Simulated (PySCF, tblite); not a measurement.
**C3H7As− (doublet): geometry, infrared bands and EPR parameters**

What infrared bands and EPR parameters should C3H7As− (doublet) (`[CH2-][CH]C[AsH2]`) show?

Programs: tblite 0.8.0 and PySCF 2.14.0, with density-fitted response routines of our own. Each step states its level of theory. These are calculated values for one molecule in the gas phase, unless marked as measured. Atoms are numbered from 0 throughout.

## 1. The starting structure

11 atoms, charge -1, multiplicity 2; geometry from: force field or distance geometry start.

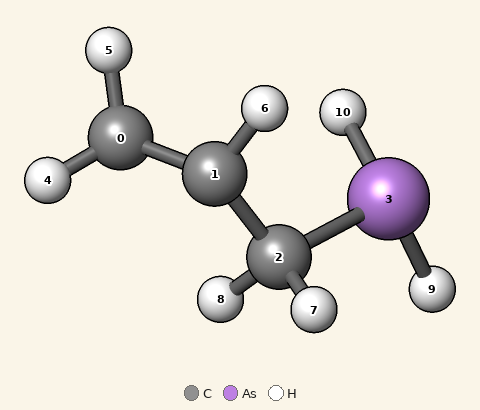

The starting geometry (carbon grey, arsenic purple, hydrogen white), atoms numbered.

## 2. Optimising the geometry with GFN2-xTB

The job: settings as JSON, then the geometry in Å.

```
{"job": {"kind": "relax", "xc": "GFN2-xTB", "basis": "xTB"}, "charge": -1, "multiplicity": 2}
C     -1.623500     0.440800    -0.682900
C     -0.958100    -0.275700     0.441500
C      0.404800    -0.843400     0.074400
As     1.886700     0.397300     0.370400
H     -2.329000    -0.205000    -1.243400
H     -2.113500     1.392800    -0.364400
H     -0.926600     0.307700     1.386800
H      0.564400    -1.756900     0.640600
H      0.350200    -1.041200    -1.038500
H      3.162400    -0.185700    -0.306100
H      1.587500     1.771900    -0.264400
```

On the command line:

```sh
$ OMP_NUM_THREADS=1 python probes_run.py task.json out
```

The driver reads the jobs from task.json and runs them one after another.

**Question.** This job is followed by: GFN2-xTB harmonic vibrations, gas phase; UKS B3LYP, def2-TZVP-core on As, pcH-1 on C H, non-relativistic, mean-field spin-orbit, GIAO. Predict these results of the whole session: strongest single infrared mode (GFN2-xTB); zero-point energy (GFN2-xTB); g(iso) (B3LYP); ⟨S²⟩; largest a(iso).

As calculated:

```
                                 quantity                   value
strongest single infrared mode (GFN2-xTB)  1708 cm⁻¹, 1322 km/mol
             zero-point energy (GFN2-xTB)           48.3 kcal/mol
                           g(iso) (B3LYP)                 2.01063
                                     ⟨S²⟩      0.759 (exact 0.75)
                           largest a(iso)  75As on As3, 185.8 MHz
```

Over 93 steps the energy fell by 1.959 eV; of the close pairs, C2–As3 changed most, 1.955 to 2.653 Å. All 27 modes are real, so the xTB geometry is a minimum. The strongest single mode, at 1708 cm⁻¹, moves mainly H9. GFN2-xTB is a fitted tight-binding method: band positions and strengths are rough. Its intensities can rank the bands wrongly. The structure rearranged or came apart on optimisation; the results belong to the end geometry, not to the formula as drawn. The largest share of the spin, 0.52 e, sits on As3. The isotropic g lies 8.3 ppt above the free-electron value. The hyperfine terms hold no scalar relativity, which the heavier nuclei need.

Wall time with 11 atoms in the input: PySCF, 94 s, on one thread of Arm Neoverse V1. Time covers all that its run computed. The hosts were shared with other jobs.
